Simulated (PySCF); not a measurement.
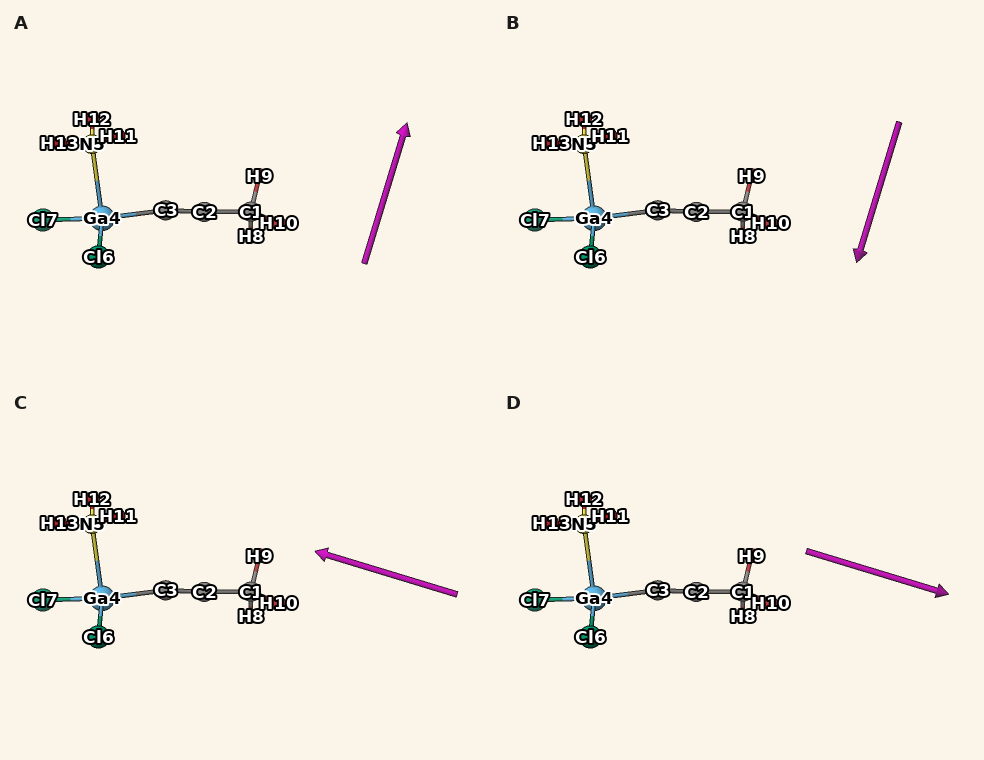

The same molecule four times, each with an arrow. The geometry was computed by an optimisation with GFN2-xTB. No frequency run is at hand to confirm it as a minimum. Properties computed with B3LYP/pcJ-1 (pcSseg-1 on Ga), gas phase (PySCF 2.14.0).

**Which arrow points along the dipole moment, from the negative to the positive end?**

A. The dipole moment is 5.57 D; it points from the side of Cl6, Cl7 to the side of H11, H12 (the outermost atoms at the two ends).

The geometry is semi-empirical. Around Ga such bond lengths and angles can be off by a tenth of an ångström or more and by several degrees, and values that hang on the shape move with them.

Run time: the PySCF run behind this (13 atoms in its input) needed 2.4 min (wall time) on one thread of Arm Neoverse N1, with a peak memory of 1.1 GiB. The host was shared with other jobs.
